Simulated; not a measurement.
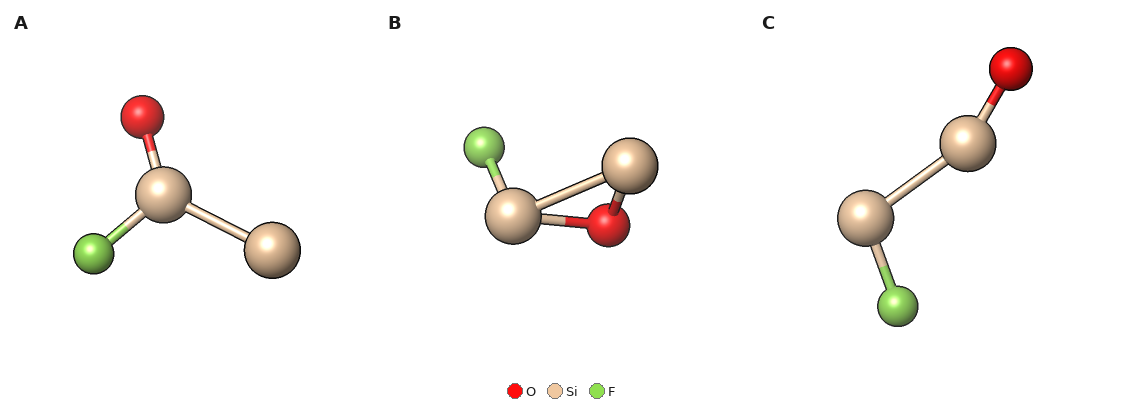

3 stationary structures of one formula. Charge −1, singlet. Geometries: PBE0-D4/def2-TZVPD. Electronic energies: RHF-CCSD(T) (frozen core)/def2-TZVPPD, without zero-point energy. No frequency run is at hand to confirm each as a minimum.

Question: Which structure is the most stable?

Answer: B is lowest (C1); A lies 69.6 kJ/mol above it (Cs), C lies 90.7 kJ/mol above it (Cs).

Cost: 3 timed runs behind this (CCSD(T)/def2-TZVPPD; inputs of 4 atoms) took 51 to 53 s of wall time each, on 2 threads of Arm Neoverse V1. The hosts were shared with other jobs. The program was a development build.
